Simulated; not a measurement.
# Nudged elastic band, with input and output: C$_{2}$H$_{5}$SSi (charge +1) (part 2 of 2)

Continued. System: C$_{2}$H$_{5}$SSi, charge +1. Method: RHF/STO-3G. The run did not end well. It belongs to a series of runs on one base structure; here: band between the two ends.

Geometry of the input (Å):
```
C  0.0229  0.1136  -1.4402
Si -0.1763  -0.6645  0.2199
C  0.0795  0.2633  1.7556
S  0.4906  1.8034  1.8283
H  -0.1610  -0.6006  -2.2332
H  -0.6684  0.9443  -1.5474
H  1.0287  0.5086  -1.5479
H  -0.5451  -2.0466  0.3061
H  -0.0709  -0.3214  2.6588
```

### The program's output, continued
```
NEB iter  59: max|band force component| = 9.472e-2 eV/Å  barrier→ = 6.4230 eV  barrier← = 6.4437 eV  CI = image 5  Δτ_max = 0.0028 Å  (154 SCF iters)
the calculation of the forces begins
reference -20575.32901587 eV, -756.1293948745 hartree; 23, 23 occupied and 10, 10 virtual orbitals, 443 factors
these checks for a lower state are left out or cut short: starts, cluster_reference, orbital_swaps, neighbouring_geometries, increment
442 factors; integrals over basis functions are off by at most 2.8e-5 eV
mean field -20572.63752312 eV, -756.0304843400 hartree, gradient 1.1e-5 eV, S^2 0.000000; 0 other end points of the search recorded, 0 dependent functions left out
the calculation of the forces begins
reference -20572.63752312 eV, -756.0304843400 hartree; 23, 23 occupied and 10, 10 virtual orbitals, 442 factors
NEB iter  60: max|band force component| = 8.709e-2 eV/Å  barrier→ = 6.4226 eV  barrier← = 6.4433 eV  CI = image 5  Δτ_max = 0.0034 Å  (152 SCF iters)
```

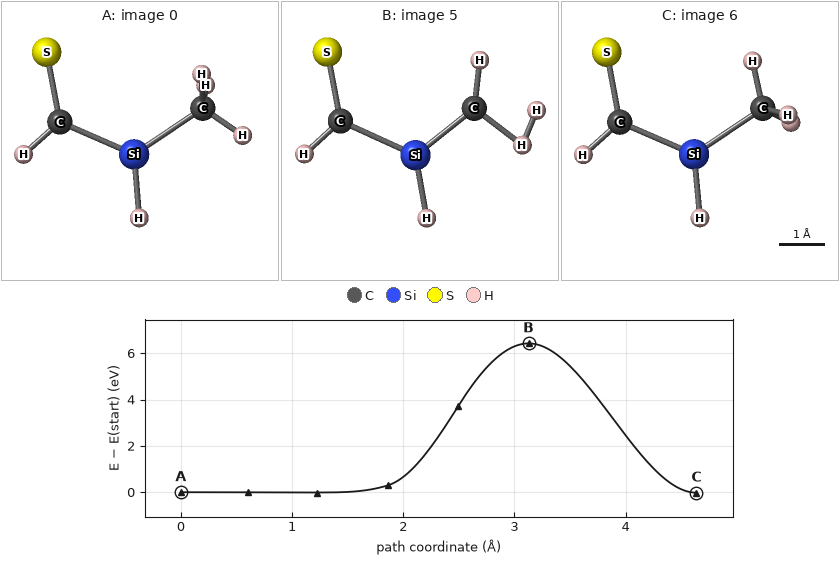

**Figure 1.** Images of the last band (counted from 0; ball-and-stick, seen on its broad side) above the energy along the path; the line is a cubic interpolation that uses the forces. The highest image is number 5, 6.423 eV above the start and 6.443 eV above the end (the climbing image); the end lies 0.021 eV below the start. The path is 4.64 Å long. The band had not converged after 60 iterations.

```
Unfinished report: {"positions_ang":[[0.0601323664860192,0.19925127554768854,-1.1343564294155948],[-0.1857922501499496,-0.613502123541658,0.3096517197262665],[0.17901708971996047,0.31690991921603207,1.8580669586850838],[0.6081758180894986,1.8372282575447645,1.9339044767801041],[-0.10877479180769452,0.003517232037966658,-2.4965773878860538],[-0.35928162016205106,-0.6717585078591213,-2.07418520730588],[0.44813495918823965,1.1673078589429209,-1.4090284729582556],[-0.6882013111568559,-1.9474584606276355,0.2618852929815128],[0.046589739792833415,-0.29148644126095774,2.7506290493928147]],"unchecked":["starts","cluster_reference","orbital_swaps","neighbouring_geometries","increment"],"mean_field":{"relativity":"none","state":{"energy":{"ev":-20572.637523116515,"hartree":-756.0304843399778},"converged":true,"gradient_ev":0.000011003324807835856,"stability":{"kind":"minimum","curvature_ev":9.56520575409033},"curvature_floor_ev":0.00030000000000000003,"spin_squared":-1.0658141036401503e-14},"others":[],"fillings":{"estimated":0,"unestimated":0,"tried":0,"untried":0,"excluded_magnetic_sites":0},"n_dropped_functions":0,"n_trapped_functions":0,"passes":{"evaluations":4,"products":28},"factors":{"origin":"Cholesky decomposition","count":442,"bound_ev":0.000027534587939704823},"gradient_stop_ev":0.00009,"reference_kind":"stationary","symmetry":{"irreps":["A"],"axes":[[0.9921431808140825,0.12412604254103288,-0.015640790492055322],[-0.12417313197757038,0.9922584026023517,-0.002072621506769259],[0.015262439483764162,0.003998503236353243,0.9998755272096987]],"occupied":[{"A":23},{"A":23}]},"held":{"pivots":442,"left_out":0,"joined":0},"density_repulsion":{"missed_ev":0.000014882889490368943,"excess_ev":5.357730018918129e-6,"most_excess_ev":0.0001242,"are_drawn_again":false,"n_first_factors":442,"energy_change_ev":0.0,"n_dropped_ends":0}},"factors":{"origin":"Cholesky decomposition","count":442,"bound_ev":0.000027534587939704823},"n_frozen":0,"n_occupied":[23,23],"n_virtual":[10,10],"reference":{"ev":-20572.637523116515,"hartree":-756.0304843399778},"total":{"ev":-20572.637523116515,"hartree":-756.0304843399778},"forces_ev_per_angstrom":[[-0.007729534862828213,0.020274349515296795,-0.0036535556142312502],[-0.01595662897564831,0.020380632804697346,-0.0016662828628849855],[-0.02172338458090698,-0.08703549207679646,0.04531584401067495],[0.046481472466874556,0.06567180646460125,0.03177915529221551],[0.03154261381075787,-0.03939633544905426,-0.017496871667443743],[0.03256098202492395,-0.02896700684602929,-0.003469269185636668],[-0.057344195087041756,0.031221139359053303,-0.019676048283901734],[-0.024072291012138067,0.015094166385233605,-0.007938402438535478],[0.016240966215149536,0.002756739841285549,-0.02319456925065683]],"charge_distribution":{"dipole_moment_e_ang":[-0.2907658382244176,-0.7720878146001164,-1.2319037679264733],"mulliken_charges_e":[-0.4010941175242415,0.914643461533112,-0.36131353288904844,0.28150105050823804,0.22397703985905837,0.1609805610377063,0.14707526504878432,-0.06232376426900155,0.09655403669536167],"lowdin_charges_e":[-0.2839620596181973,0.7941104949565041,-0.26775094365359386,0.2568347834204019,0.22432505898879818,0.17325799677655684,0.1054326409171985,-0.05887189714004415,0.0566239253523344]},"n_threads":1,"memory_gib":1.7045454550534487,"seconds":{"hamiltonian":0.206166899,"orbitals":0.0,"second_order":0.0,"solver_start":0.0,"cycles":0.0,"cycle":0.0,"perturbative":0.0,"full_ci_increment":0.0,"forces":0.0}}
this run last wrote the band of iteration 60 to [file]
Error: NEB band did not converge after 60 iterations: max|band force component| = 8.71e-2 eV/Å (threshold 5.0e-2); raise `neb.max_iterations` in a new run, which can start from the last band evaluated (`neb.initial_path`, with `crystal.atoms` and `neb.final_atoms` set to its first and last images), add images, or start from endpoints closer to local minima. Where this run's directory can be resumed (`checkpoint.write`), a resume goes on for up to `neb.max_iterations` more; to start a new run from the last band, take its images' positions from the `neb_iteration` event of iteration 60 (`data.images[].positions_ang`), in the event stream of the run that computed that iteration (not this run's, if it was resumed behind it). With `checkpoint.write`, `steps/00-neb/state/checkpoint.json` in the run directory holds the last saved band, under `neb.evaluated.images[].positions_ang` (a band under a hybrid functional on support functions is neither saved nor resumed: `neb.initial_path` says where its path is): check the last entry of `neb.iterations` there, which is earlier than 60 if that iteration was not saved or its write failed. If the band's step has no `state` directory and holds `state.next`, a write was cut short, and the file is under `state.next` instead (behind a loss of power it can be under `state.prev`)
this run wrote the band of iteration 60 to [file] as well, whether or not its events were kept: a new run's `neb.initial_path` can list its `images[].positions_ang`
a run's events are kept only if it was started with --events-out <file>, and are in that file
```

### The last band as extended XYZ (Å, eV, eV/Å)
```
9
Properties=species:S:1:pos:R:3:forces:R:3 image=0 energy=-20579.06015
C     0.0229    0.1136   -1.4402    0.0000   0.0010   0.0011
Si   -0.1763   -0.6645    0.2199   -0.0020  -0.0012   0.0015
C     0.0795    0.2633    1.7556    0.0025  -0.0016  -0.0004
S     0.4906    1.8034    1.8283   -0.0002   0.0013  -0.0002
H    -0.1610   -0.6006   -2.2332    0.0004   0.0004   0.0004
H    -0.6684    0.9443   -1.5474   -0.0007  -0.0019   0.0011
H     1.0287    0.5086   -1.5479    0.0016   0.0007  -0.0023
H    -0.5451   -2.0466    0.3061    0.0000   0.0010  -0.0007
H    -0.0709   -0.3214    2.6588   -0.0016   0.0003  -0.0004
9
Properties=species:S:1:pos:R:3:forces:R:3 image=1 energy=-20579.06438
C     0.0204    0.1179   -1.4274   -0.0076   0.0024  -0.0041
Si   -0.2073   -0.6721    0.2213   -0.0157   0.0182   0.0026
C     0.1284    0.2475    1.7456   -0.0030  -0.0017   0.0078
S     0.7151    1.7313    1.7828    0.0007  -0.0052   0.0206
H     0.1210   -0.6195   -2.2148    0.0070  -0.0075   0.0173
H    -0.8536    0.7286   -1.6419    0.0068  -0.0043  -0.0403
H     0.8875    0.7692   -1.4272   -0.0118  -0.0026  -0.0095
H    -0.7028   -2.0149    0.3012    0.0061   0.0141   0.0011
H    -0.1086   -0.2879    2.6604    0.0175  -0.0134   0.0046
9
Properties=species:S:1:pos:R:3:forces:R:3 image=2 energy=-20579.07295
C     0.0131    0.1200   -1.4320   -0.0343   0.0208  -0.0087
Si   -0.2453   -0.6384    0.2260   -0.0466   0.0253  -0.0001
C     0.1883    0.2320    1.7558   -0.0115   0.0031  -0.0043
S     0.9153    1.6516    1.8068    0.0069  -0.0054  -0.0035
H     0.4017   -0.5949   -2.1491    0.0235  -0.0582   0.0743
H    -0.9541    0.4535   -1.7995   -0.0034   0.0478  -0.0524
H     0.6758    0.9747   -1.3793    0.0040   0.0150  -0.0037
H    -0.8914   -1.9147    0.3048    0.0321  -0.0216   0.0054
H    -0.1035   -0.2837    2.6664    0.0293  -0.0267  -0.0071
9
Properties=species:S:1:pos:R:3:forces:R:3 image=3 energy=-20578.76547
C     0.0475    0.0756   -1.4394   -0.2672   0.0151  -0.3932
Si   -0.2183   -0.6100    0.2474    0.1348  -0.0793  -0.0878
C     0.2399    0.2492    1.7953    0.0928  -0.0684  -0.1590
S     1.0186    1.6386    1.8802   -0.0300  -0.0720  -0.0978
H     0.5744   -0.4414   -2.2241    1.0941  -0.9303   0.7077
H    -0.9403    0.0109   -1.8749   -0.6222   1.1480   0.1305
H     0.4648    1.0754   -1.3989   -0.5496   0.1338  -0.0911
H    -1.0996   -1.7395    0.3139    0.1844  -0.0891   0.1155
H    -0.0868   -0.2588    2.7004   -0.0370  -0.0577  -0.1248
9
Properties=species:S:1:pos:R:3:forces:R:3 image=4 energy=-20575.32902
C     0.0874    0.0779   -1.3328   -0.0912  -1.0968  -2.4881
Si   -0.1953   -0.6028    0.2804    1.1238  -0.4044  -0.5014
C     0.2178    0.3071    1.8326   -0.0555  -0.1870  -0.2172
S     0.8857    1.7457    1.9005    0.0074   0.0289  -0.0630
H     0.2699   -0.1540   -2.4208    4.7257  -1.7297   0.9607
H    -0.7382   -0.4166   -1.9083   -3.6270   2.8279   1.9933
H     0.4769    1.0920   -1.3916   -2.1286   0.4869   0.3968
H    -0.9842   -1.8012    0.2992    0.1182   0.0719   0.1321
H    -0.0200   -0.2480    2.7409   -0.0728   0.0023  -0.2133
9
Properties=species:S:1:pos:R:3:forces:R:3 image=5 energy=-20572.63752
C     0.0601    0.1993   -1.1344   -0.0077   0.0203  -0.0037
Si   -0.1858   -0.6135    0.3097   -0.0160   0.0204  -0.0017
C     0.1790    0.3169    1.8581   -0.0217  -0.0870   0.0453
S     0.6082    1.8372    1.9339    0.0465   0.0657   0.0318
H    -0.1088    0.0035   -2.4966    0.0315  -0.0394  -0.0175
H    -0.3593   -0.6718   -2.0742    0.0326  -0.0290  -0.0035
H     0.4481    1.1673   -1.4090   -0.0573   0.0312  -0.0197
H    -0.6882   -1.9475    0.2619   -0.0241   0.0151  -0.0079
H     0.0466   -0.2915    2.7506    0.0162   0.0028  -0.0232
9
Properties=species:S:1:pos:R:3:forces:R:3 image=6 energy=-20579.08081
C     0.0297    0.1263   -1.4343   -0.0106   0.0029   0.0038
Si   -0.1731   -0.6534    0.2221    0.0047   0.0051  -0.0068
C     0.0776    0.2638    1.7645   -0.0029  -0.0023  -0.0068
S     0.4956    1.8020    1.8395    0.0001  -0.0018  -0.0029
H    -0.9104    0.0802   -1.9771    0.0114   0.0024   0.0014
H     0.7675   -0.4224   -2.0125   -0.0007   0.0060   0.0017
H     0.3397    1.1610   -1.3525   -0.0017  -0.0109  -0.0044
H    -0.5454   -2.0355    0.2850   -0.0015   0.0003   0.0027
H    -0.0812   -0.3219    2.6653    0.0013  -0.0017   0.0112
```

### Outcome

| quantity | value |
| --- | --- |
| outcome | not converged |
| highest image above the start (band not converged) | 6.423 eV |
| highest image above the end | 6.443 eV |
| wall time | 61 s |
| peak memory | 0.1 GiB |

### Diagnosis

The run did not converge: “NEB band did not converge after 60 iterations: max|band force component| = 8.71e-2 eV/Å (threshold 5.0e-2); raise `neb.max_iterations` in a new run, which can start from the last band evaluated (`neb.initial_path`, with `crystal.atoms` and `neb.final_atoms` set to its first and last images), add images, or start from endpoints closer to local minima …” Its last values aren't those of a finished run.

Hardware used: one thread of AMD EPYC 9R45 (Zen 5). The host was shared, and the program was a development build.
